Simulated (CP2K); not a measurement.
# PM3 run of CH6AlNO (SMILES [CH3][Al]([NH2])[OH])

Aim: the energy change on altering one bond length of CH6AlNO at PM3, from 2 runs. 

Program for the calculation: CP2K 2026.2.

3 further runs of the same task are left out: 2 that didn't finish, 1 set aside as unsound or not needed. Runs told in other sessions of the task aren't counted.

## 1. The molecule

The species is CH6AlNO (10 atoms), meant as a singlet with charge 0. As SMILES, `[CH3][Al]([NH2])[OH]`. The shape is that of a PBE0-D4/def2-TZVP optimisation. This is one conformer, not always the lowest.

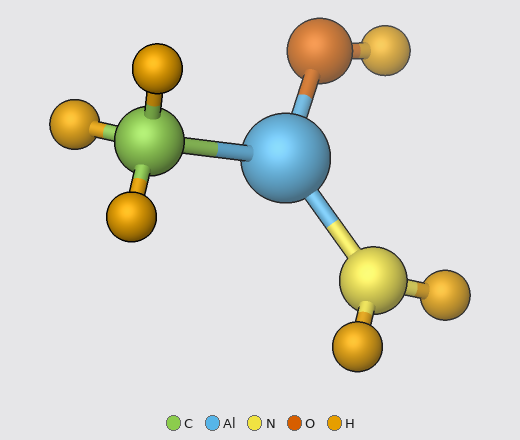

Viewed from a chosen angle; carbon green, aluminium blue, nitrogen yellow, oxygen orange, hydrogen amber.

## 2. The energy at PM3

Contents of job.inp:

```
&GLOBAL
  PROJECT job
  RUN_TYPE ENERGY
  PRINT_LEVEL MEDIUM
&END GLOBAL

&FORCE_EVAL
  METHOD QUICKSTEP
  &DFT
    # Quickstep
    &QS
      METHOD PM3
      EPS_DEFAULT 1.0E-10
      &SE
        &COULOMB
          CUTOFF [angstrom] 50
          RC_RANGE [angstrom] 0
        &END COULOMB
        &EXCHANGE
          CUTOFF [angstrom] 50
          RC_RANGE [angstrom] 0
        &END EXCHANGE
      &END SE
    &END QS
    &POISSON
      PERIODIC NONE
      POISSON_SOLVER ANALYTIC
    &END POISSON
    # SCF settings
    &SCF
      SCF_GUESS ATOMIC
      EPS_SCF 1.0E-06
      MAX_SCF 150
      ADDED_MOS 8
      &DIAGONALIZATION
        ALGORITHM STANDARD
      &END DIAGONALIZATION
      &MIXING
        METHOD DIRECT_P_MIXING
        ALPHA 0.4
      &END MIXING
    &END SCF
    &PRINT
      &MOMENTS
        PERIODIC F
        REFERENCE COM
        MAX_MOMENT 1
      &END MOMENTS
      &MO ON
        ENERGIES T
        OCCUPATION_NUMBERS T
        NDIGITS 6
        &EACH
          QS_SCF 0
        &END EACH
        ADD_LAST NUMERIC
      &END MO
      &HIRSHFELD OFF
      &END HIRSHFELD
    &END PRINT
  &END DFT
  # atoms, cell and kinds
  &SUBSYS
    # vacuum box
    &CELL
      ABC 14.6 14.2 12.4
      PERIODIC NONE
    &END CELL
    &COORD
      UNIT bohr
      C     -2.3740629     2.0019759    -0.1509891
      Al     0.6804904    -0.0222988    -0.2908289
      N      0.9401387    -2.9355006     1.3356584
      O      3.1479058     1.0799785    -2.0303217
      H     -3.0760962     2.4129913    -2.0509198
      H     -2.0119914     3.8240498     0.7557015
      H     -3.8890564     1.0688291     0.8970530
      H     -0.4531563    -3.6864777     2.3920153
      H      2.4591006    -4.0799187     1.3596579
      H      4.7335750     0.2394283    -2.2111685
    &END COORD
    &TOPOLOGY
      &CENTER_COORDINATES
      &END CENTER_COORDINATES
    &END TOPOLOGY
  &END SUBSYS
&END FORCE_EVAL
```

Launch:

```sh
$ OMP_NUM_THREADS=1 cp2k.psmp -i job.inp -o job.out
```

The log of the run:

```text
CP2K| version string:                                       CP2K version 2026.2
[...]
 GLOBAL| Method name                                                        CP2K
[...]
 GLOBAL| Run type                                                         ENERGY
[...]
                             - Atoms:                                         10
[...]
                             - Spherical basis functions:                     22
[...]
 Number of electrons:                                                         24
[...]
     1 P_Mix/Diag. 0.40E+00    0.0     0.79699004       -20.6415822721 -2.06E+01
[...]
    17 DIIS/Diag.  0.24E-06    0.0     0.00000096       -26.4461522246 -2.62E-11
  *** SCF run converged in    17 steps ***
  Core-core repulsion energy [eV]:                           1273.66388231706173
  Core Hamiltonian energy [eV]:                             -1137.94622789696791
  Two-electron integral energy [eV]:                        -1710.70810826560410
  Electronic energy [eV]:                                   -1993.30028202976996
  Total energy [eV]:                                         -719.63639971270823
  Atomic reference energy [eV]:                               715.38709571023594
  Heat of formation [kcal/mol]:                               -97.99128596512180
[...]
 SE_DIPOLE| Moment [Debye]         -0.44178623       2.41045756      -1.25955045
 SE_DIPOLE| Derivative [a.u.]       0.00000000       0.00000000       0.00000000
 ENERGY| Total FORCE_EVAL ( QS ) energy [hartree]            -26.446152224607253
[...]
```

It took 0.26 s on 1 thread of Arm Neoverse V1, shared host.

## 3. The distorted shape, same level

Contents of mol.inp:

```
&FORCE_EVAL
  METHOD Quickstep
  &DFT
    &QS
      METHOD PM3
      EPS_DEFAULT 1.0E-10
      &SE
        &COULOMB
          CUTOFF [angstrom] 50
          RC_RANGE [angstrom] 0
        &END COULOMB
        &EXCHANGE
          CUTOFF [angstrom] 50
          RC_RANGE [angstrom] 0
        &END EXCHANGE
      &END SE
    &END QS
    &POISSON
      PERIODIC NONE
      POISSON_SOLVER ANALYTIC
    &END POISSON
    &SCF
      SCF_GUESS ATOMIC
      EPS_SCF 1.0E-06
      MAX_SCF 150
      ADDED_MOS 8
      &DIAGONALIZATION
        ALGORITHM STANDARD
      &END DIAGONALIZATION
      &MIXING
        METHOD DIRECT_P_MIXING
        ALPHA 0.4
      &END MIXING
    &END SCF
    &PRINT
      &MOMENTS
        PERIODIC F
        REFERENCE COM
        MAX_MOMENT 1
      &END MOMENTS
      &MO ON
        ENERGIES T
        OCCUPATION_NUMBERS T
        NDIGITS 6
        &EACH
          QS_SCF 0
        &END EACH
        ADD_LAST NUMERIC
      &END MO
      &HIRSHFELD OFF
      &END HIRSHFELD
    &END PRINT
  &END DFT
  &SUBSYS
    &CELL
      ABC 14.6 14.2 13.2
      PERIODIC NONE
    &END CELL
    &COORD
      UNIT bohr
      C     -1.8124571     1.6731767     1.3688968
      Al     1.2420962    -0.3510979     1.2290571
      N      1.5017446    -3.2642997     2.8555444
      O      3.7095116     0.7511794    -0.5104358
      H     -3.0760962     2.4129913    -2.0509198
      H     -1.4503856     3.4952507     2.2755874
      H     -3.3274505     0.7400300     2.4169389
      H      0.1084495    -4.0152768     3.9119013
      H      3.0207064    -4.4087178     2.8795439
      H      5.2951808    -0.0893708    -0.6912826
    &END COORD
    &TOPOLOGY
      &CENTER_COORDINATES
      &END CENTER_COORDINATES
    &END TOPOLOGY
  &END SUBSYS
&END FORCE_EVAL

&GLOBAL
  PROJECT mol
  RUN_TYPE ENERGY
  PRINT_LEVEL MEDIUM
&END GLOBAL
```

Launch:

```sh
$ OMP_NUM_THREADS=1 cp2k.psmp -i mol.inp > mol.out 2>&1
```

The log of the run:

```text
CP2K| version string:                                       CP2K version 2026.2
[...]
 GLOBAL| Method name                                                        CP2K
[...]
 GLOBAL| Run type                                                         ENERGY
[...]
                             - Atoms:                                         10
[...]
                             - Spherical basis functions:                     22
[...]
 Number of electrons:                                                         24
[...]
     1 P_Mix/Diag. 0.40E+00    0.0     0.80861915       -20.7649756435 -2.08E+01
[...]
    17 DIIS/Diag.  0.25E-06    0.0     0.00000082       -26.2923343729 -2.26E-11
  *** SCF run converged in    17 steps ***
  Core-core repulsion energy [eV]:                           1247.15589960322268
  Core Hamiltonian energy [eV]:                             -1130.86897698522898
  Two-electron integral energy [eV]:                        -1663.47545144998276
  Electronic energy [eV]:                                   -1962.60670271022059
  Total energy [eV]:                                         -715.45080310699791
  Atomic reference energy [eV]:                               715.38709571023594
  Heat of formation [kcal/mol]:                                -1.46912758667320
[...]
 SE_DIPOLE| Moment [Debye]         -0.55063659       2.44722227      -1.73693025
 SE_DIPOLE| Derivative [a.u.]       0.00000000       0.00000000       0.00000000
 ENERGY| Total FORCE_EVAL ( QS ) energy [hartree]            -26.292334372939933
[...]
```

Run time: 0.26 s. Hardware: 1 thread of Arm Neoverse V1, shared host.

## 4. What came out

At PM3:

| quantity | value |
| --- | --- |
| first shape: total energy | -26.44615 Eh |
| first shape: dipole moment | 2.76 D |
| first shape: HOMO energy | -9.47 eV |
| first shape: LUMO energy | -0.89 eV |
| first shape: HOMO–LUMO gap | 8.58 eV |
| first shape: heat of formation | -98.0 kcal/mol |
| distorted shape: total energy | -26.29233 Eh |
| distorted shape: dipole moment | 3.05 D |
| distorted shape: HOMO energy | -9.20 eV |
| distorted shape: LUMO energy | -1.01 eV |
| distorted shape: HOMO–LUMO gap | 8.19 eV |
| distorted shape: heat of formation | -1.5 kcal/mol |
| energy change with the C1–H5 bond stretched from 1.094 to 1.969 Å | 4.186 eV |

**Reading.** With the C1–H5 bond stretched from 1.094 to 1.969 Å the energy rises by 4.19 eV (97 kcal/mol). The first shape isn't relaxed at this level, so the change isn't measured from a minimum. A restricted reference can't describe the breaking bond well at this length.
